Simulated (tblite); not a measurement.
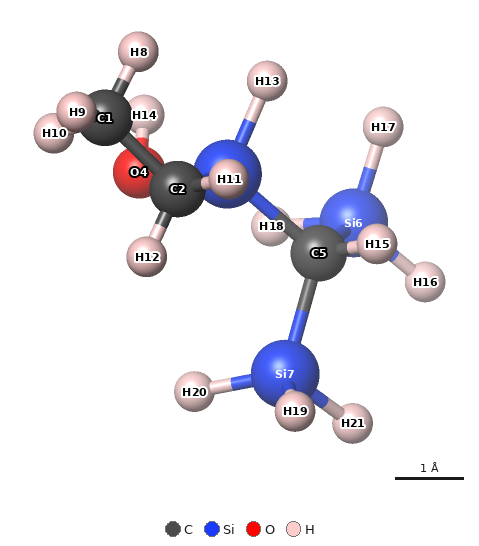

Figure 1. The input geometry (ball-and-stick view, seen at a tilt; atoms are numbered from 1 in the order of the input). Bond lengths as drawn: C–C 1.51 Å, C–H 1.09 to 1.13 Å, C–Si 1.83 to 1.88 Å, H–O 0.99 Å, H–Si 1.45 to 1.50 Å and O–Si 1.72 Å.

# Run report: C₃H₁₄OSi₃, geometry relaxation

The run: geometry relaxation of C₃H₁₄OSi₃. Method and program: GFN2-xTB geometry optimisation, gas phase (tblite 0.8.0).

It belongs to a series of runs on one base structure; here: constitutional isomer.

Input:
```
{"job": {"kind": "relax", "xc": "GFN2-xTB", "basis": "xTB"}, "charge": 0, "multiplicity": 1}
C     -2.969400    -0.611700    -0.278800
C     -1.629900    -1.142400     0.165800
Si    -0.515300     0.340000     0.261000
O     -0.655800     1.187800    -1.232100
C      1.209700    -0.012200     0.777800
Si     2.083600     1.649700     0.757900
Si     2.124100    -1.173400    -0.342100
H     -3.215600     0.234600     0.426200
H     -3.771000    -1.362600    -0.229300
H     -2.825900    -0.181400    -1.284300
H     -1.738700    -1.656400     1.156200
H     -1.286400    -1.911200    -0.561100
H     -1.115800     1.229500     1.302300
H     -0.918700     2.118400    -1.021500
H      1.243600    -0.404100     1.795700
H      3.498100     1.541900     1.112300
H      1.331500     2.497900     1.714900
H      1.879800     2.208100    -0.582200
H      1.868400    -2.579000     0.057900
H      1.829300    -1.001100    -1.752500
H      3.565400    -0.955400    -0.090000
```

The first line tells a small driver script what to run in tblite; the rest is the geometry in Å.

Run on 1 CPU thread, shared host.

Run as:
```bash
OMP_NUM_THREADS=1 python <driver script> task.json out
```

Log:
```
step      E/eV     max force
  0    -621.10134    2.246
  1    -621.30754    1.264
  2    -621.36631    0.717
  3    -621.39478    0.793
  4    -621.44125    0.429
  5    -621.46386    0.424
  6    -621.48516    0.343
  7    -621.50057    0.419
  8    -621.51716    0.344
  9    -621.53489    0.271
 10    -621.55270    0.300
 11    -621.56734    0.238
 12    -621.57750    0.256
 13    -621.58484    0.211
 14    -621.59136    0.167
 15    -621.59728    0.166
 16    -621.60257    0.180
 17    -621.60715    0.141
 18    -621.61088    0.130
 19    -621.61434    0.137
 20    -621.61818    0.158
 21    -621.62243    0.183
 22    -621.62660    0.148
 23    -621.63085    0.135
 24    -621.63516    0.149
 25    -621.64061    0.162
 26    -621.64628    0.275
 27    -621.65135    0.252
 28    -621.65442    0.328
 29    -621.65836    0.142
 30    -621.66285    0.186
 31    -621.66898    0.282
 32    -621.67424    0.246
 33    -621.67746    0.127
 34    -621.67921    0.334
 35    -621.68262    0.146
 36    -621.68582    0.144
 37    -621.69106    0.104
 38    -621.69293    0.099
 39    -621.69502    0.087
 40    -621.69657    0.090
 41    -621.69777    0.072
 42    -621.69855    0.066
 43    -621.69944    0.092
 44    -621.70062    0.096
 45    -621.70229    0.088
 46    -621.70331    0.066
 47    -621.70393    0.052
 48    -621.70439    0.063
 49    -621.70505    0.075
 50    -621.70589    0.074
 51    -621.70667    0.088
 52    -621.70718    0.052
 53    -621.70756    0.062
 54    -621.70794    0.049
 55    -621.70839    0.036
 56    -621.70876    0.034
 57    -621.70899    0.031
 58    -621.70919    0.035
 59    -621.70941    0.043
 60    -621.70959    0.038
 61    -621.70969    0.021
 62    -621.70977    0.022
 63    -621.70986    0.020
 64    -621.70997    0.030
 65    -621.71009    0.030
 66    -621.71016    0.018
 67    -621.71020    0.017
 68    -621.71024    0.015
 69    -621.71032    0.018
 70    -621.71044    0.022
 71    -621.71056    0.023
 72    -621.71063    0.016
 73    -621.71067    0.014
 74    -621.71070    0.015
 75    -621.71075    0.018
 76    -621.71082    0.021
 77    -621.71089    0.018
 78    -621.71094    0.014
 79    -621.71099    0.014
 80    -621.71105    0.020
 81    -621.71112    0.023
 82    -621.71120    0.024
 83    -621.71127    0.020
 84    -621.71133    0.016
 85    -621.71138    0.015
 86    -621.71143    0.018
 87    -621.71150    0.021
 88    -621.71158    0.020
 89    -621.71168    0.021
 90    -621.71176    0.022
 91    -621.71182    0.022
 92    -621.71186    0.019
 93    -621.71191    0.018
 94    -621.71198    0.019
 95    -621.71205    0.018
 96    -621.71211    0.019
 97    -621.71218    0.021
 98    -621.71226    0.024
 99    -621.71234    0.018
100    -621.71239    0.014
101    -621.71243    0.012
102    -621.71246    0.014
103    -621.71251    0.017
104    -621.71255    0.013
105    -621.71259    0.014
106    -621.71263    0.013
107    -621.71267    0.013
108    -621.71271    0.013
109    -621.71274    0.012
110    -621.71277    0.014
111    -621.71280    0.017
112    -621.71284    0.015
113    -621.71288    0.012
114    -621.71293    0.010
```

Trajectory as extended XYZ (Å, eV, eV/Å), 10 of the 115 frames kept, from step=0 to step=114:
```
21
Properties=species:S:1:pos:R:3:forces:R:3 step=0 energy=-621.10134
C    -2.9694   -0.6117   -0.2788   -0.4080   0.9420   0.4740
C    -1.6299   -1.1424    0.1658   -0.1450  -1.5510   0.1550
Si   -0.5153    0.3400    0.2610   -0.9710   1.3630  -1.0540
O    -0.6558    1.1878   -1.2321   -0.1940   0.5490   2.1690
C     1.2097   -0.0122    0.7778    0.8000   0.2050   0.5110
Si    2.0836    1.6497    0.7579   -0.1580   0.6060   0.1800
Si    2.1241   -1.1734   -0.3421    0.7440  -1.0780  -0.1350
H    -3.2156    0.2346    0.4262   -0.1930  -0.8300  -0.8260
H    -3.7710   -1.3626   -0.2293    0.2960   0.3630  -0.2680
H    -2.8259   -0.1814   -1.2843   -0.5410  -0.3430   0.4540
H    -1.7387   -1.6564    1.1562    0.2020   0.4010  -0.7970
H    -1.2864   -1.9112   -0.5611   -0.1100   0.4020   0.5180
H    -1.1158    1.2295    1.3023    0.0610  -0.0500  -0.1820
H    -0.9187    2.1184   -1.0215    0.4400  -1.2940  -0.6650
H     1.2436   -0.4041    1.7957   -0.1400  -0.0120  -0.0870
H     3.4981    1.5419    1.1123   -0.0460   0.0650   0.0040
H     1.3315    2.4979    1.7149    0.3110  -0.0140  -0.1130
H     1.8798    2.2081   -0.5822    0.2260   0.0900   0.0800
H     1.8684   -2.5790    0.0579   -0.0580   0.2040  -0.1230
H     1.8293   -1.0011   -1.7525   -0.0340   0.0610  -0.1460
H     3.5654   -0.9554   -0.0900   -0.0800  -0.0780  -0.1510
21
Properties=species:S:1:pos:R:3:forces:R:3 step=13 energy=-621.58484
C    -3.0638   -0.6524   -0.2859   -0.0530   0.0680   0.0400
C    -1.6939   -1.1309    0.1665    0.0860  -0.0510   0.0210
Si   -0.5703    0.3825    0.3477    0.2080  -0.0300  -0.0150
O    -0.6442    1.1470   -1.0952   -0.0670  -0.0300   0.0870
C     1.2572    0.0268    0.7652    0.1190   0.0110  -0.0020
Si    2.1167    1.7252    0.7836    0.0290  -0.0790  -0.0190
Si    2.1846   -1.2326   -0.3371   -0.1330   0.1110  -0.0350
H    -3.4055    0.1407    0.3719   -0.1380   0.0310   0.0830
H    -3.8103   -1.4408   -0.2820    0.0040  -0.1280  -0.0350
H    -2.9955   -0.2350   -1.2854   -0.0170  -0.0460  -0.0730
H    -1.7698   -1.6643    1.1131   -0.0710   0.0290   0.0370
H    -1.2981   -1.8468   -0.5501    0.0330  -0.0090  -0.0800
H    -1.1466    1.2434    1.4070    0.0380  -0.0250  -0.0910
H    -0.8249    2.0782   -1.1772    0.0770  -0.0260   0.0280
H     1.2978   -0.3867    1.7791   -0.0500   0.1230  -0.0620
H     3.5285    1.6298    1.1490    0.0620  -0.0550   0.0420
H     1.4597    2.6187    1.7435   -0.0190   0.0110   0.0240
H     2.0325    2.3403   -0.5424    0.0110   0.0230  -0.0080
H     1.8317   -2.6149    0.0176   -0.0300   0.0510   0.0540
H     1.8640   -1.0278   -1.7472   -0.0240   0.0310  -0.0620
H     3.6413   -1.0834   -0.1875   -0.0650  -0.0100   0.0650
21
Properties=species:S:1:pos:R:3:forces:R:3 step=25 energy=-621.64061
C    -3.1083   -0.7063   -0.2894   -0.0170  -0.0030   0.0030
C    -1.7089   -1.1195    0.1677   -0.1080  -0.0690  -0.0380
Si   -0.5624    0.3832    0.3505   -0.1260  -0.0610  -0.0010
O    -0.7246    1.1113   -1.0977   -0.0490   0.0870  -0.0050
C     1.2772    0.0892    0.7395    0.0610  -0.0090   0.0040
Si    2.1878    1.7531    0.7893    0.0080   0.1080   0.0040
Si    2.1382   -1.1993   -0.3623    0.0720  -0.0910  -0.0360
H    -3.5393    0.0379    0.3757    0.0320  -0.0300   0.1020
H    -3.7798   -1.5660   -0.3181    0.0630   0.0430  -0.0140
H    -3.0734   -0.2630   -1.2822    0.0780  -0.0670   0.0140
H    -1.7872   -1.6589    1.1105    0.0030   0.0350   0.0700
H    -1.3183   -1.8356   -0.5535    0.1120   0.0190  -0.0430
H    -1.1027    1.2563    1.4099   -0.0380   0.0180   0.0110
H    -0.6392    2.0557   -1.1685    0.1030   0.0580  -0.0860
H     1.3379   -0.3015    1.7561   -0.0660  -0.0580   0.0740
H     3.5898    1.5888    1.1998   -0.1020  -0.0050  -0.0380
H     1.5198    2.6408    1.7577    0.0650  -0.0350  -0.0570
H     2.1365    2.4067   -0.5260    0.0340  -0.0210   0.0450
H     1.7106   -2.5515    0.0445    0.0060   0.1070  -0.0650
H     1.8361   -0.9866   -1.7826    0.0250  -0.0080   0.0890
H     3.6012   -1.1177   -0.1666   -0.1570  -0.0190  -0.0330
21
Properties=species:S:1:pos:R:3:forces:R:3 step=38 energy=-621.69293
C    -3.0982   -0.7762   -0.2752   -0.0160   0.0500  -0.0170
C    -1.6843   -1.1231    0.1765   -0.0220  -0.0190  -0.0030
Si   -0.6122    0.4386    0.3490   -0.0280  -0.0460   0.0120
O    -0.8159    1.2139   -1.0718    0.0720   0.0110   0.0400
C     1.2338    0.1288    0.7303   -0.0710   0.0110   0.0040
Si    2.1996    1.7628    0.7921   -0.0200  -0.0500  -0.0060
Si    2.0692   -1.1790   -0.3756   -0.0480   0.0510   0.0470
H    -3.5634   -0.0900    0.4275   -0.0210  -0.0160   0.0570
H    -3.7266   -1.6629   -0.3564    0.0580   0.0010   0.0060
H    -3.0694   -0.2811   -1.2402    0.0100  -0.0140  -0.0670
H    -1.7453   -1.6528    1.1279    0.0710   0.0540   0.0440
H    -1.2471   -1.8277   -0.5315    0.0360   0.0560  -0.0390
H    -1.1592    1.2748    1.4365   -0.0060   0.0060  -0.0220
H    -0.3490    2.0259   -1.2541   -0.0200  -0.0620   0.0000
H     1.2555   -0.2686    1.7500    0.0510  -0.0120  -0.0460
H     3.5830    1.5225    1.2005    0.0420  -0.0090   0.0280
H     1.5805    2.6857    1.7468   -0.0220   0.0190   0.0190
H     2.2237    2.4257   -0.5168   -0.0370  -0.0080  -0.0500
H     1.5796   -2.5094   -0.0031   -0.0320  -0.0350  -0.0280
H     1.8159   -0.9320   -1.7967   -0.0210   0.0150   0.0110
H     3.5207   -1.1589   -0.1616    0.0210  -0.0040   0.0100
21
Properties=species:S:1:pos:R:3:forces:R:3 step=51 energy=-621.70667
C    -3.0833   -0.8049   -0.2654    0.0130  -0.0120  -0.0210
C    -1.6569   -1.1007    0.1801    0.0000   0.0120   0.0110
Si   -0.6258    0.4779    0.3668   -0.0150   0.0250   0.0240
O    -0.7893    1.2442   -1.0624   -0.0200  -0.0820   0.0240
C     1.2091    0.1367    0.7518   -0.0050   0.0190  -0.0050
Si    2.1946    1.7549    0.7917    0.0390   0.0280   0.0070
Si    2.0110   -1.1682   -0.3779    0.0020  -0.0160  -0.0010
H    -3.5857   -0.1619    0.4546    0.0170  -0.0360  -0.0110
H    -3.6605   -1.7226   -0.3734   -0.0010   0.0110   0.0180
H    -3.0700   -0.2923   -1.2227   -0.0140   0.0160  -0.0100
H    -1.6812   -1.6320    1.1315   -0.0030  -0.0280   0.0090
H    -1.1876   -1.7718   -0.5401   -0.0240   0.0010  -0.0060
H    -1.2011    1.3176    1.4368    0.0340   0.0000  -0.0350
H    -0.2289    1.9782   -1.2916    0.0280   0.0610  -0.0060
H     1.2538   -0.2693    1.7651   -0.0250  -0.0040   0.0020
H     3.5743    1.4961    1.2093    0.0080   0.0160  -0.0110
H     1.5932    2.7039    1.7342   -0.0120   0.0030  -0.0080
H     2.2118    2.3895   -0.5357   -0.0070  -0.0180   0.0190
H     1.4799   -2.5007   -0.0655   -0.0010   0.0140  -0.0110
H     1.7728   -0.8722   -1.7940    0.0060   0.0120   0.0290
H     3.4609   -1.1854   -0.1389   -0.0220  -0.0240  -0.0180
21
Properties=species:S:1:pos:R:3:forces:R:3 step=63 energy=-621.70986
C    -3.0824   -0.8123   -0.2652    0.0080   0.0040  -0.0030
C    -1.6539   -1.0981    0.1794    0.0080  -0.0050   0.0060
Si   -0.6212    0.4810    0.3712    0.0110  -0.0140  -0.0090
O    -0.7674    1.2223   -1.0722    0.0070   0.0120  -0.0070
C     1.2126    0.1391    0.7670    0.0020  -0.0040  -0.0020
Si    2.2019    1.7572    0.7988   -0.0170  -0.0090   0.0020
Si    1.9988   -1.1670   -0.3732   -0.0010   0.0050   0.0050
H    -3.5905   -0.1818    0.4606   -0.0010  -0.0050   0.0030
H    -3.6501   -1.7350   -0.3773   -0.0030   0.0000   0.0070
H    -3.0771   -0.2931   -1.2191   -0.0020   0.0150  -0.0050
H    -1.6763   -1.6421    1.1243    0.0100  -0.0020   0.0060
H    -1.1837   -1.7597   -0.5493   -0.0020   0.0030   0.0040
H    -1.1830    1.3485    1.4225   -0.0120  -0.0080  -0.0040
H    -0.2286    1.9788   -1.2863   -0.0130   0.0000  -0.0040
H     1.2497   -0.2697    1.7798    0.0030   0.0070  -0.0040
H     3.5877    1.5167    1.2067   -0.0070   0.0030   0.0030
H     1.5887    2.7107    1.7305    0.0120  -0.0030  -0.0060
H     2.2058    2.3741   -0.5359    0.0030   0.0040   0.0030
H     1.4472   -2.4953   -0.0817   -0.0030   0.0060  -0.0030
H     1.7641   -0.8415   -1.7822    0.0040   0.0040   0.0040
H     3.4486   -1.2158   -0.1442   -0.0050  -0.0130   0.0030
21
Properties=species:S:1:pos:R:3:forces:R:3 step=76 energy=-621.71082
C    -3.0781   -0.8144   -0.2593    0.0070   0.0020  -0.0020
C    -1.6475   -1.1018    0.1770    0.0090   0.0040   0.0050
Si   -0.6173    0.4794    0.3623   -0.0120   0.0030   0.0090
O    -0.7605    1.2176   -1.0829   -0.0010   0.0050  -0.0080
C     1.2145    0.1416    0.7679   -0.0040   0.0140   0.0060
Si    2.2024    1.7593    0.7992    0.0100   0.0180  -0.0040
Si    1.9946   -1.1677   -0.3706   -0.0010  -0.0040  -0.0100
H    -3.5851   -0.1936    0.4754   -0.0010   0.0000   0.0050
H    -3.6442   -1.7370   -0.3792   -0.0060   0.0000   0.0010
H    -3.0765   -0.2834   -1.2068   -0.0080   0.0030  -0.0060
H    -1.6638   -1.6432    1.1235    0.0050  -0.0070   0.0010
H    -1.1826   -1.7649   -0.5531    0.0010   0.0040  -0.0010
H    -1.1951    1.3444    1.4078    0.0080  -0.0040  -0.0050
H    -0.2401    1.9880   -1.2928   -0.0070  -0.0080   0.0030
H     1.2503   -0.2622    1.7821   -0.0070  -0.0100   0.0060
H     3.5877    1.5198    1.2119   -0.0140   0.0010  -0.0060
H     1.5930    2.7168    1.7298    0.0030  -0.0110  -0.0090
H     2.2076    2.3770   -0.5356    0.0050  -0.0030   0.0100
H     1.4172   -2.4877   -0.0939   -0.0040  -0.0030  -0.0040
H     1.7740   -0.8212   -1.7767    0.0120  -0.0050  -0.0030
H     3.4406   -1.2499   -0.1318    0.0040   0.0010   0.0090
21
Properties=species:S:1:pos:R:3:forces:R:3 step=89 energy=-621.71168
C    -3.0762   -0.8175   -0.2465   -0.0070   0.0040   0.0050
C    -1.6405   -1.1034    0.1730   -0.0050  -0.0090  -0.0030
Si   -0.6190    0.4823    0.3559    0.0130   0.0030  -0.0160
O    -0.7656    1.2096   -1.0948   -0.0070   0.0070   0.0000
C     1.2124    0.1480    0.7624    0.0060   0.0010   0.0030
Si    2.2055    1.7639    0.7959   -0.0090  -0.0180   0.0050
Si    1.9920   -1.1690   -0.3691    0.0030   0.0120   0.0140
H    -3.5787   -0.2089    0.5017   -0.0050  -0.0060   0.0050
H    -3.6397   -1.7410   -0.3741    0.0000   0.0130  -0.0030
H    -3.0853   -0.2712   -1.1856   -0.0100  -0.0140  -0.0040
H    -1.6437   -1.6551    1.1135    0.0010   0.0020   0.0060
H    -1.1797   -1.7565   -0.5683   -0.0010   0.0000  -0.0100
H    -1.1996    1.3490    1.3962   -0.0020   0.0110   0.0120
H    -0.2653    1.9933   -1.3029    0.0030   0.0000  -0.0010
H     1.2434   -0.2577    1.7767    0.0050   0.0090  -0.0050
H     3.5869    1.5170    1.2140    0.0040   0.0000   0.0010
H     1.5937    2.7185    1.7272    0.0000  -0.0010  -0.0040
H     2.2227    2.3870   -0.5355   -0.0060  -0.0060   0.0010
H     1.3746   -2.4765   -0.1233    0.0030  -0.0120   0.0020
H     1.8264   -0.8114   -1.7789    0.0020   0.0100  -0.0140
H     3.4268   -1.2836   -0.0832    0.0110  -0.0050   0.0070
21
Properties=species:S:1:pos:R:3:forces:R:3 step=101 energy=-621.71243
C    -3.0843   -0.8202   -0.2333    0.0080   0.0040   0.0020
C    -1.6408   -1.1006    0.1639    0.0080  -0.0010  -0.0010
Si   -0.6197    0.4866    0.3462   -0.0040   0.0010   0.0010
O    -0.7787    1.2168   -1.1014    0.0080  -0.0050  -0.0060
C     1.2111    0.1485    0.7566   -0.0030  -0.0060  -0.0010
Si    2.2068    1.7613    0.7935   -0.0020   0.0030  -0.0030
Si    2.0025   -1.1704   -0.3633    0.0020  -0.0060  -0.0030
H    -3.5797   -0.2203    0.5264   -0.0050  -0.0040   0.0020
H    -3.6448   -1.7454   -0.3615    0.0050   0.0060   0.0080
H    -3.1095   -0.2685   -1.1688   -0.0080  -0.0010  -0.0010
H    -1.6253   -1.6607    1.0994   -0.0100   0.0020   0.0040
H    -1.1861   -1.7440   -0.5898   -0.0050  -0.0030  -0.0100
H    -1.1923    1.3556    1.3904   -0.0030  -0.0060   0.0020
H    -0.2818    2.0008   -1.3160    0.0080   0.0030   0.0050
H     1.2374   -0.2538    1.7722   -0.0050  -0.0020   0.0040
H     3.5874    1.5155    1.2159   -0.0030   0.0000  -0.0040
H     1.5928    2.7174    1.7213    0.0000   0.0040   0.0010
H     2.2224    2.3802   -0.5395    0.0040   0.0010  -0.0030
H     1.3633   -2.4738   -0.1511   -0.0030   0.0010  -0.0010
H     1.8850   -0.7935   -1.7740    0.0020   0.0030   0.0030
H     3.4256   -1.3147   -0.0330    0.0050   0.0070   0.0010
21
Properties=species:S:1:pos:R:3:forces:R:3 step=114 energy=-621.71293
C    -3.0925   -0.8202   -0.2238   -0.0010   0.0020   0.0010
C    -1.6440   -1.1002    0.1552   -0.0020  -0.0010  -0.0050
Si   -0.6198    0.4846    0.3379    0.0030  -0.0010   0.0000
O    -0.7660    1.2195   -1.1087   -0.0010   0.0000   0.0010
C     1.2088    0.1457    0.7565    0.0010   0.0030   0.0010
Si    2.2037    1.7596    0.7896   -0.0020  -0.0020   0.0020
Si    2.0114   -1.1701   -0.3589    0.0050   0.0010  -0.0040
H    -3.5802   -0.2233    0.5433   -0.0020  -0.0030   0.0010
H    -3.6515   -1.7472   -0.3457   -0.0030   0.0060   0.0070
H    -3.1334   -0.2679   -1.1585    0.0060   0.0010   0.0030
H    -1.6200   -1.6628    1.0893    0.0000  -0.0030  -0.0090
H    -1.1992   -1.7412   -0.6065    0.0020  -0.0020   0.0000
H    -1.1949    1.3481    1.3852   -0.0060   0.0050  -0.0030
H    -0.2698    2.0074   -1.3119    0.0020  -0.0070   0.0030
H     1.2301   -0.2544    1.7732    0.0030   0.0000  -0.0020
H     3.5843    1.5139    1.2111    0.0020   0.0020   0.0020
H     1.5905    2.7195    1.7141   -0.0010   0.0010   0.0000
H     2.2222    2.3748   -0.5453   -0.0010   0.0010  -0.0010
H     1.3629   -2.4721   -0.1662    0.0040   0.0040  -0.0010
H     1.9186   -0.7803   -1.7683    0.0000  -0.0040   0.0060
H     3.4300   -1.3166   -0.0072   -0.0090  -0.0020  -0.0020
```

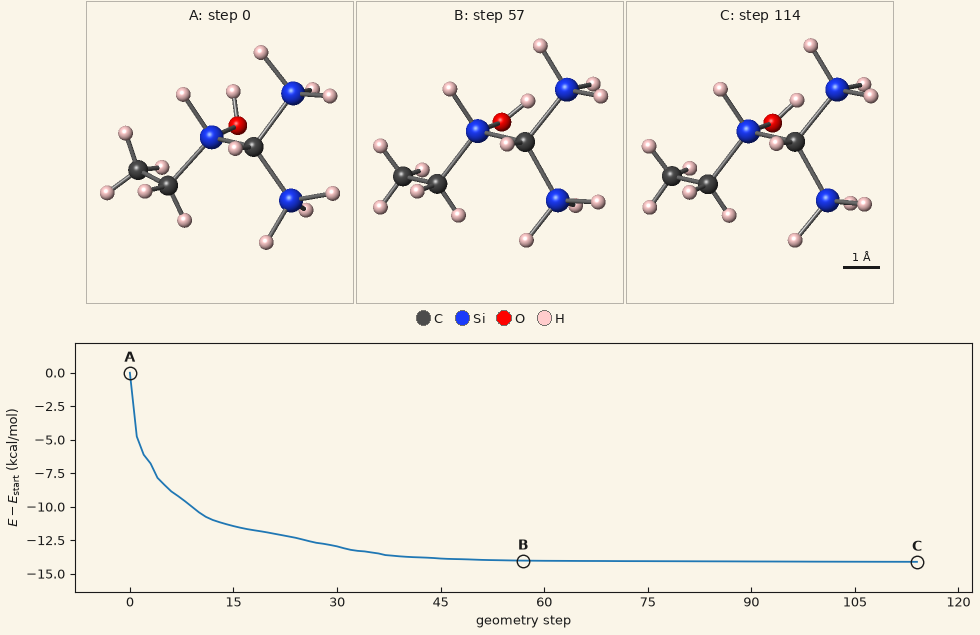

Figure 2. Frames of the relaxation (ball-and-stick view, seen at a tilt) above the curves, on which the letters mark them (steps are counted from 0).

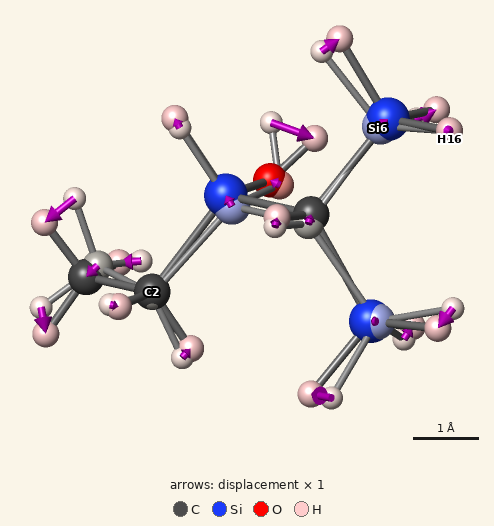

Figure 3. Start (faint) and end (solid) with the displacements as pink arrows, at true length (ball-and-stick view, seen at a tilt). The two geometries are laid on each other by the best rigid fit. The energy falls by 14.1 kcal/mol in 114 geometry steps. The largest force component goes from 2.2 to 0.009 eV/Å. The atom that moves furthest after the best rigid fit is H14 (0.72 Å). Largest moves by element: H 0.72 Å, C 0.25 Å, Si 0.19 Å, O 0.17 Å. Among the contacts that change: Si3–O4 1.723 → 1.629 Å, Si3–C5 1.835 → 1.906 Å, C5–Si7 1.854 → 1.903 Å, C1–H8 1.129 → 1.087 Å. Among the angles that change: Si3–O4–H14 107.5° → 121.0°, C1–C2–Si3 105.5° → 112.6°, Si3–C5–Si6 105.3° → 110.8°. (Atoms are counted from 1 in the order of the input.)

Summary:

- outcome: converged
- total energy: −621.7129 eV
- wall time: 1.9 s
- peak memory: 0.18 GiB

Hardware used: one thread of Arm Neoverse N1. The machine was shared with other jobs.
